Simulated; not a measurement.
Geometry relaxation, with input and output: BSiH7O2

The run: geometry relaxation of BSiH7O2. Method and program: RKS PBE-D4/def2-SVP.

The input holds or restrains some coordinates. It belongs to a series of runs on one base structure; here: pulled along the bonds that form and break, towards end B. Figures and captions count atoms from 1; the log counts them from 0 in places.

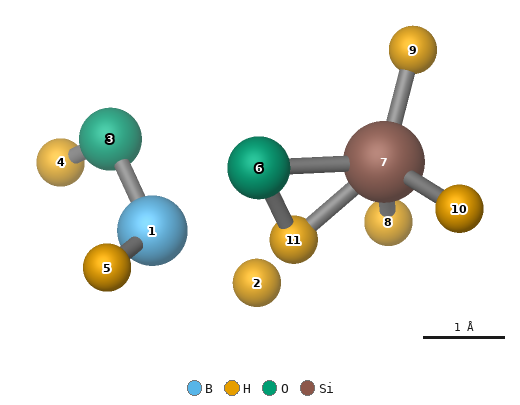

Fig. 1: The starting structure (ball-and-stick view, seen at a tilt; atoms are numbered from 1 in the order of the input). Bond lengths as drawn: B–H 1.19 Å, B–O 1.41 Å, H–O 1.01 to 1.26 Å, H–Si 1.46 to 1.49 Å and O–Si 1.68 Å.

Key numbers

- outcome: converged under the restraints of the input
- total energy: −12748.3968 eV
- mean-field energy: −12748.2125 eV
- largest force (length of the vector) at the end, held atoms and coordinates included: 1.924 eV/Å
- hardware: 2 threads of AMD EPYC (Zen 4), 24 GiB of memory available, shared host
- wall time: 12 s (CPU time 23 s)
- peak memory: 0.15 GiB

Input file
```yaml
crystal:
  periodic: [false, false, false]
  atoms:
    - { symbol: B, position_ang: [0.0, 0.0, 0.0] }
    - { symbol: H, position_ang: [0.0, 0.0, 1.54] }
    - { symbol: O, position_ang: [1.2211, 0.0, -0.705] }
    - { symbol: H, position_ang: [1.5209, -0.9519, -0.8599] }
    - { symbol: H, position_ang: [-1.0305, 0.0, -0.595] }
    - { symbol: O, position_ang: [0.0766, 1.621, 0.5392] }
    - { symbol: Si, position_ang: [0.6742, 2.1133, 2.0302] }
    - { symbol: H, position_ang: [1.069, 0.9424, 2.8077] }
    - { symbol: H, position_ang: [1.8341, 2.9769, 1.8293] }
    - { symbol: H, position_ang: [-0.3605, 2.849, 2.751] }
    - { symbol: H, position_ang: [0.0407, 0.8604, 1.537] }
basis:
  gaussian: { orbitals: def2-SVP }
hamiltonian:
  xc: pbe
  dispersion: d4
relax:
  f_tol: 0.15
  max_steps: 25
  restrain:
    - { distance: [0, 5], at: 1.41, k: 30.0 }
    - { distance: [10, 1], at: 0.66, k: 30.0 }
    - { distance: [0, 1], at: 2.39, k: 30.0 }
    - { distance: [10, 5], at: 2.21, k: 30.0 }
```

Run as:
```bash
dft run input.yaml --threads 2 --pin off --max-ram 3072MiB --backend cpu --events-out ev --progress --plain --runs-dir out
```

What the program printed
```
The last accepted step is kept in [file] (removed where the run ends without a failure and the disk answers)
Engine: dft, x86_64-unknown-linux-gnu
Functional definition: PBE
  parameter kappa = 0.804
  parameter beta = 0.06672455060314922
  exchange = pbe_x(kappa = kappa, mu = beta*pi^2/3)
  correlation = pbe_c(beta = beta)
1042 factors; their error is unknown
mean field evaluation 1: about -12734.9408 eV, gradient 6.6e1 eV
mean field evaluation 2: about -12672.4309 eV, gradient 1.8e2 eV
mean field evaluation 4: about -12742.2318 eV, gradient 2.1e1 eV
mean field evaluation 8: about -12743.0710 eV, gradient 2.4e-1 eV
mean field evaluation 16: about -12743.0201 eV, gradient 6.6e-5 eV
mean field -12743.02008430 eV, -468.2973505687 hartree, gradient 1.1e-5 eV, S^2 0.000000; 0 other end points of the search recorded, 0 dependent functions left out
the calculation of the forces begins
reference -12743.02012137 eV, -468.2973519312 hartree; 21, 21 occupied and 74, 74 virtual orbitals, 1042 factors
relax step   1: F+E_penalty+E_count = -12743.20689082 eV  Δ(F+E_penalty+E_count) = +0.000e0 eV  max|allowed force component| = 4.709e0 eV/Å  E_restraint = 26.47214069 eV  max|allowed force component, restraints' pulls added| = 2.629e1 eV/Å  Δτ_max = 0.0000 Å  (28 SCF iters, accepted)
  distance B 0 - O 5 = 1.7100 Å
  distance H 10 - H 1 = 0.8614 Å
  distance B 0 - H 1 = 1.5400 Å
  distance H 10 - O 5 = 1.2552 Å
these checks for a lower state are left out or cut short: starts, cluster_reference, orbital_swaps, neighbouring_geometries, increment
1042 factors; their error is unknown
mean field -12744.08916670 eV, -468.3366386222 hartree, gradient 8.4e-6 eV, S^2 0.000000; 0 other end points of the search recorded, 0 dependent functions left out
[... from here on the field's lines of each further geometry are left out, up to the last ...]
relax step   2: F+E_penalty+E_count = -12744.27841655 eV  Δ(F+E_penalty+E_count) = -1.072e0 eV  max|allowed force component| = 5.172e0 eV/Å  E_restraint = 11.57835370 eV  max|allowed force component, restraints' pulls added| = 1.797e1 eV/Å  Δτ_max = 0.1993 Å  (35 SCF iters, accepted)
relax step   3: F+E_penalty+E_count = -12745.52938095 eV  Δ(F+E_penalty+E_count) = -1.251e0 eV  max|allowed force component| = 4.700e0 eV/Å  E_restraint = 3.03824521 eV  max|allowed force component, restraints' pulls added| = 9.507e0 eV/Å  Δτ_max = 0.1948 Å  (34 SCF iters, accepted)
relax step   4: F+E_penalty+E_count = -12746.64138008 eV  Δ(F+E_penalty+E_count) = -1.112e0 eV  max|allowed force component| = 3.780e0 eV/Å  E_restraint = 0.19901214 eV  max|allowed force component, restraints' pulls added| = 2.940e0 eV/Å  Δτ_max = 0.1947 Å  (32 SCF iters, accepted)
relax step   5: F+E_penalty+E_count = -12747.45474399 eV  Δ(F+E_penalty+E_count) = -8.134e-1 eV  max|allowed force component| = 2.791e0 eV/Å  E_restraint = 0.10321766 eV  max|allowed force component, restraints' pulls added| = 1.698e0 eV/Å  Δτ_max = 0.2000 Å  (33 SCF iters, accepted)
relax step   6: F+E_penalty+E_count = -12747.87523303 eV  Δ(F+E_penalty+E_count) = -4.205e-1 eV  max|allowed force component| = 1.668e0 eV/Å  E_restraint = 0.09634519 eV  max|allowed force component, restraints' pulls added| = 1.591e0 eV/Å  Δτ_max = 0.1947 Å  (26 SCF iters, accepted)
relax step   7: F+E_penalty+E_count = -12748.15675667 eV  Δ(F+E_penalty+E_count) = -2.815e-1 eV  max|allowed force component| = 1.957e0 eV/Å  E_restraint = 0.06848037 eV  max|allowed force component, restraints' pulls added| = 9.952e-1 eV/Å  Δτ_max = 0.1999 Å  (27 SCF iters, accepted)
relax step   8: F+E_penalty+E_count = -12748.28475453 eV  Δ(F+E_penalty+E_count) = -1.280e-1 eV  max|allowed force component| = 1.623e0 eV/Å  E_restraint = 0.07659855 eV  max|allowed force component, restraints' pulls added| = 5.663e-1 eV/Å  Δτ_max = 0.1999 Å  (33 SCF iters, accepted)
relax step   9: F+E_penalty+E_count = -12748.35182595 eV  Δ(F+E_penalty+E_count) = -6.707e-2 eV  max|allowed force component| = 1.696e0 eV/Å  E_restraint = 0.07633851 eV  max|allowed force component, restraints' pulls added| = 4.369e-1 eV/Å  Δτ_max = 0.2000 Å  (27 SCF iters, accepted)
relax step  10: F+E_penalty+E_count = -12748.38678800 eV  Δ(F+E_penalty+E_count) = -3.496e-2 eV  max|allowed force component| = 1.746e0 eV/Å  E_restraint = 0.07389176 eV  max|allowed force component, restraints' pulls added| = 3.582e-1 eV/Å  Δτ_max = 0.2000 Å  (27 SCF iters, accepted)
the calculation of the forces begins
reference -12748.21253987 eV, -468.4881697913 hartree; 21, 21 occupied and 74, 74 virtual orbitals, 1042 factors
relax step  11: F+E_penalty+E_count = -12748.39672556 eV  Δ(F+E_penalty+E_count) = -9.938e-3 eV  max|allowed force component| = 1.857e0 eV/Å  E_restraint = 0.06647942 eV  max|allowed force component, restraints' pulls added| = 9.009e-2 eV/Å  Δτ_max = 0.2000 Å  (26 SCF iters, accepted)
  distance B 0 - O 5 = 1.3892 Å
  distance H 10 - H 1 = 0.7217 Å
  distance B 0 - H 1 = 2.3995 Å
  distance H 10 - O 5 = 2.2200 Å
1042 factors; their error is unknown
mean field evaluation 96: about -12740.5906 eV, gradient 6.5e1 eV
```

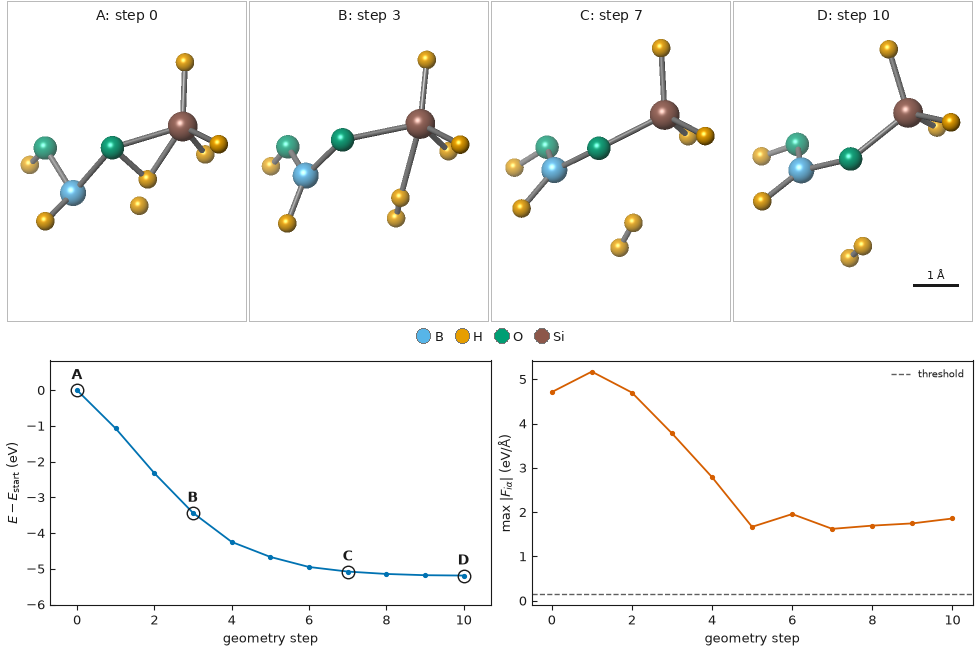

Fig. 2: Frames of the restrained relaxation (ball-and-stick view, seen at a tilt) above the curves, on which the letters mark them (the first geometry is step 0 here and step 1 in the log).

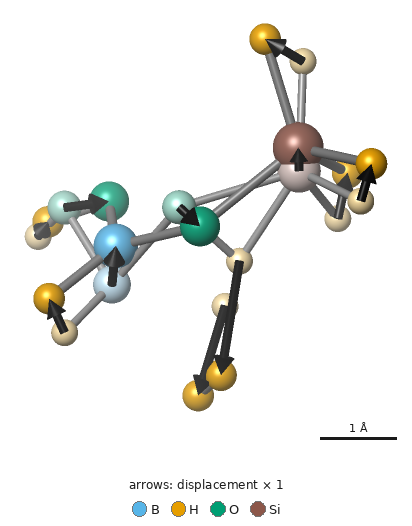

Fig. 3: Start (faint) and end (solid) with the displacements as black arrows, at true length (ball-and-stick view, seen at a tilt). The two geometries are laid on each other by the best rigid fit. Over 10 geometry steps the energy falls by 5.190 eV. The largest force component goes from 4.7 to 1.9 eV/Å. H11 moves most after the best rigid fit: 1.55 Å. Largest moves by element: H 1.55 Å, O 0.62 Å, B 0.60 Å, Si 0.31 Å. Distances before and after: Si7–H11 1.488 → 3.258 Å, O6–H11 1.255 → 2.220 Å, B1–O6 1.710 → 1.389 Å, H2–H11 0.861 → 0.722 Å. Bonds break: Si7–H11 (1.49 → 3.26 Å). Among the angles that change: O3–B1–O6 96.8° → 118.8°, H5–B1–O6 101.3° → 118.4°, B1–O6–Si7 125.0° → 129.3°. (Atoms are counted from 1 in the order of the input.)

```
mean field -12748.21250300 eV, -468.4881684364 hartree, gradient 2.2e-5 eV, S^2 0.000000; 1 other end points of the search recorded, 0 dependent functions left out
the calculation of the forces begins
reference -12748.21253987 eV, -468.4881697913 hartree; 21, 21 occupied and 74, 74 virtual orbitals, 1042 factors
Total energy: -12748.39676243 eV, -468.4949398457 hartree
Atom 0 at     0.125581     0.538743    -0.063807 Å, force    -0.088966     0.661576     0.312926 eV/Å
Atom 1 at    -0.597336    -1.081976     1.551176 Å, force     0.456033    -1.856559    -0.215070 eV/Å
Atom 2 at     1.407981     0.068028    -0.143063 Å, force    -0.035955    -0.030590     0.005995 eV/Å
Atom 3 at     1.489700    -0.642245    -0.803266 Å, force     0.035774     0.045104    -0.025501 eV/Å
Atom 4 at    -0.762395     0.158026    -0.806343 Å, force     0.012507    -0.014071     0.001486 eV/Å
Atom 5 at    -0.165607     1.535586     0.858915 Å, force     0.253291    -0.178625    -0.605674 eV/Å
Atom 6 at     0.877779     2.367944     1.903903 Å, force    -0.012503    -0.023312     0.022740 eV/Å
Atom 7 at     1.637812     1.402129     2.768931 Å, force     0.010644     0.007661     0.022256 eV/Å
Atom 8 at     1.838657     3.237321     1.141858 Å, force    -0.002029    -0.035535    -0.035097 eV/Å
Atom 9 at     0.005310     3.238581     2.757886 Å, force    -0.011695    -0.009983     0.004222 eV/Å
Atom 10 at    -0.811882    -0.411037     1.708310 Å, force    -0.617102     1.434333     0.511716 eV/Å
Dipole moment:     0.171516    -0.223801    -0.145004 e Å
```

Trajectory as extended XYZ (Å, eV, eV/Å), 10 of the 11 frames kept, from step=1 to step=11
```
11
Properties=species:S:1:pos:R:3:forces:R:3 step=1 energy=-12743.20689
B     0.0000    0.0000    0.0000    1.7693   3.4493   0.5876
H     0.0000    0.0000    1.5400   -0.4631  -4.6512  -0.4523
O     1.2211    0.0000   -0.7050   -0.0581  -2.7619   0.9819
H     1.5209   -0.9519   -0.8599   -0.3959   1.3448  -0.1534
H    -1.0305    0.0000   -0.5950   -0.8806  -1.0140   0.2494
O     0.0766    1.6210    0.5392   -0.2381   1.5932  -0.3553
Si    0.6742    2.1133    2.0302    1.9721   4.7089   0.4469
H     1.0690    0.9424    2.8077    0.3267  -0.5677   0.6374
H     1.8341    2.9769    1.8293    0.6798   0.4673  -0.0130
H    -0.3605    2.8490    2.7510   -0.5674   0.3284   0.4752
H     0.0407    0.8604    1.5370   -2.1447  -2.8971  -2.4044
11
Properties=species:S:1:pos:R:3:forces:R:3 step=2 energy=-12744.27842
B     0.0097    0.1222   -0.1230    2.1639   5.1717   0.2050
H    -0.0060   -0.0448    1.7342   -0.7007  -3.1485   0.1492
O     1.2488   -0.0123   -0.7174   -0.3459  -1.8589   1.1559
H     1.5145   -0.9529   -0.8614   -0.2476   0.4525  -0.4139
H    -1.0517   -0.0117   -0.6086   -1.0128  -1.2351   0.1920
O     0.0922    1.6757    0.4191    0.2082  -0.3247   0.4667
Si    0.6715    2.1322    1.9950    0.8693   2.4580  -1.2626
H     1.0709    0.9446    2.8088    0.5128   0.3326   0.4808
H     1.8449    2.9847    1.8281    0.6326   0.5758  -0.0712
H    -0.3661    2.8525    2.7539   -0.4571   0.2114   0.2449
H     0.0168    0.7209    1.6458   -1.6227  -2.6348  -1.1466
11
Properties=species:S:1:pos:R:3:forces:R:3 step=3 energy=-12745.52938
B     0.0330    0.2803   -0.2345    0.7229   4.6998   0.0252
H    -0.0222   -0.1030    1.8669   -0.8601  -4.5447   0.4669
O     1.2599   -0.0234   -0.7075    0.5902  -1.3594   0.5784
H     1.5063   -0.9582   -0.8659   -0.4230   0.2106  -0.3491
H    -1.0635   -0.0305   -0.6033   -0.2673  -0.8991   0.2686
O     0.1122    1.7147    0.2998    0.2493  -1.2683   1.6492
Si    0.6707    2.1438    1.9574    0.4645   1.0110  -1.7559
H     1.0806    0.9586    2.8140    0.6605   0.9647   0.2209
H     1.8528    2.9939    1.8254    0.5161   0.6294  -0.1892
H    -0.3705    2.8541    2.7534   -0.3495   0.0433  -0.0992
H    -0.0137    0.5807    1.7688   -1.3036   0.5128  -0.8157
11
Properties=species:S:1:pos:R:3:forces:R:3 step=4 energy=-12746.64138
B     0.0449    0.4531   -0.3236    1.2460   0.7770  -0.3217
H    -0.0700   -0.2337    1.9425   -0.6209  -3.7797   0.1438
O     1.2991   -0.0406   -0.6873   -0.7411   0.8221   0.7871
H     1.4825   -0.9618   -0.8764   -0.4539  -0.6823  -0.3878
H    -1.0576   -0.0453   -0.5822    0.4790  -0.0473   0.0909
O     0.1322    1.7408    0.2329    0.2666  -0.0110   2.3485
Si    0.6860    2.1593    1.9174    0.1030   0.3848  -1.4934
H     1.1133    1.0101    2.8170    0.4983   0.7962  -0.1558
H     1.8692    3.0206    1.8116    0.3591   0.5772  -0.2958
H    -0.3778    2.8512    2.7383   -0.1415  -0.0842  -0.4314
H    -0.0761    0.4575    1.8842   -0.9947   1.2472  -0.2845
11
Properties=species:S:1:pos:R:3:forces:R:3 step=5 energy=-12747.45474
B     0.0816    0.4760   -0.2448    0.8306   0.8215  -0.5257
H    -0.2012   -0.3831    1.9644   -0.7005  -2.7907   0.4370
O     1.3236   -0.0659   -0.5138   -0.2760   0.1139   0.2699
H     1.4094   -0.9264   -0.9547   -0.4354  -0.0565  -0.0178
H    -0.9998    0.0021   -0.5953    0.3202  -0.0284   0.0824
O     0.1458    1.7695    0.2932    0.2411  -0.3361   1.9550
Si    0.7288    2.1951    1.9238   -0.0843   0.4077  -1.6985
H     1.1770    1.0084    2.7342    0.3063   0.4293  -0.0814
H     1.8535    3.1514    1.7495    0.1835   0.1964  -0.0538
H    -0.3707    2.8781    2.6805   -0.1409  -0.0603  -0.0710
H    -0.1024    0.3057    1.8376   -0.2445   1.3033  -0.2961
11
Properties=species:S:1:pos:R:3:forces:R:3 step=7 energy=-12748.15676
B     0.1347    0.5055   -0.1935   -0.1750   0.8347  -0.3357
H    -0.4306   -0.6667    1.8401   -0.6617  -1.9567   0.1986
O     1.3584   -0.0669   -0.3819    0.1086  -0.2872  -0.0867
H     1.3264   -0.8932   -0.9044   -0.0851   0.2290   0.1632
H    -0.9065    0.0650   -0.6825    0.2642  -0.0011   0.0607
O     0.0734    1.7387    0.4472    0.3079  -0.2538   0.5519
Si    0.7808    2.3097    1.9018   -0.1984  -0.0673  -0.6675
H     1.3387    1.1646    2.6902    0.0588  -0.0612   0.0288
H     1.8817    3.2870    1.6315    0.0041   0.1004  -0.0846
H    -0.3098    2.9525    2.7074    0.0002   0.0603  -0.0423
H    -0.2015    0.0149    1.8185    0.3762   1.4027   0.2136
11
Properties=species:S:1:pos:R:3:forces:R:3 step=8 energy=-12748.28476
B     0.1486    0.5244   -0.1842   -0.2793   0.7695   0.2098
H    -0.5074   -0.8003    1.7128   -0.4147  -1.6226  -0.0993
O     1.3836   -0.0543   -0.2915   -0.1967   0.0244  -0.0751
H     1.3134   -0.8480   -0.8511    0.1547  -0.0220  -0.0164
H    -0.8448    0.0903   -0.7775    0.3161   0.1215   0.0881
O    -0.0130    1.6773    0.5802    0.2486  -0.3218  -0.4730
Si    0.8101    2.3516    1.8960    0.0355  -0.1843   0.0516
H     1.4313    1.2200    2.6865    0.0019   0.1663  -0.0241
H     1.8838    3.3391    1.4972   -0.1752  -0.1009  -0.0524
H    -0.2359    3.0223    2.7507    0.1243   0.0308  -0.1091
H    -0.3241   -0.1112    1.8553    0.1848   1.1392   0.4999
11
Properties=species:S:1:pos:R:3:forces:R:3 step=9 energy=-12748.35183
B     0.1366    0.5198   -0.1457    0.0429   0.7048   0.2193
H    -0.5637   -0.9028    1.6588   -0.1594  -1.6958  -0.1777
O     1.3871   -0.0281   -0.2436   -0.0830   0.1055  -0.0118
H     1.3828   -0.7693   -0.8718    0.0758  -0.0822  -0.0232
H    -0.8067    0.0902   -0.7934    0.0336   0.0864   0.0178
O    -0.0566    1.6323    0.6629    0.1984  -0.2711  -0.4152
Si    0.8409    2.3596    1.9030   -0.0912  -0.1486  -0.0462
H     1.5125    1.2912    2.7235    0.0228   0.0374   0.0116
H     1.8685    3.3284    1.3890   -0.0293  -0.0295  -0.0842
H    -0.1544    3.0909    2.7569    0.0339   0.0269  -0.0250
H    -0.5016   -0.2011    1.8348   -0.0448   1.2660   0.5346
11
Properties=species:S:1:pos:R:3:forces:R:3 step=10 energy=-12748.38679
B     0.1353    0.5198   -0.1082   -0.0163   0.7516   0.1954
H    -0.5878   -0.9851    1.6174    0.1494  -1.7461  -0.1684
O     1.3971    0.0027   -0.2036    0.0288  -0.0002   0.0030
H     1.4378   -0.7209   -0.8531    0.0205   0.0089   0.0193
H    -0.7832    0.1139   -0.8004   -0.0083   0.0355   0.0201
O    -0.0944    1.5928    0.7438    0.2190  -0.2854  -0.4632
Si    0.8655    2.3672    1.9074   -0.0922  -0.0836  -0.0647
H     1.5919    1.3457    2.7391    0.0180   0.0283   0.0103
H     1.8485    3.3192    1.2821   -0.0230  -0.0541  -0.0394
H    -0.0899    3.1394    2.7705    0.0341   0.0059  -0.0046
H    -0.6752   -0.2836    1.7794   -0.3299   1.3392   0.4922
11
Properties=species:S:1:pos:R:3:forces:R:3 step=11 energy=-12748.39673
B     0.1256    0.5387   -0.0638   -0.0890   0.6616   0.3129
H    -0.5973   -1.0820    1.5512    0.4560  -1.8566  -0.2151
O     1.4080    0.0680   -0.1431   -0.0360  -0.0306   0.0060
H     1.4897   -0.6422   -0.8033    0.0358   0.0451  -0.0255
H    -0.7624    0.1580   -0.8063    0.0125  -0.0141   0.0015
O    -0.1656    1.5356    0.8589    0.2533  -0.1786  -0.6057
Si    0.8778    2.3679    1.9039   -0.0125  -0.0233   0.0227
H     1.6378    1.4021    2.7689    0.0106   0.0077   0.0223
H     1.8387    3.2373    1.1419   -0.0020  -0.0355  -0.0351
H     0.0053    3.2386    2.7579   -0.0117  -0.0100   0.0042
H    -0.8119   -0.4110    1.7083   -0.6171   1.4343   0.5117
```
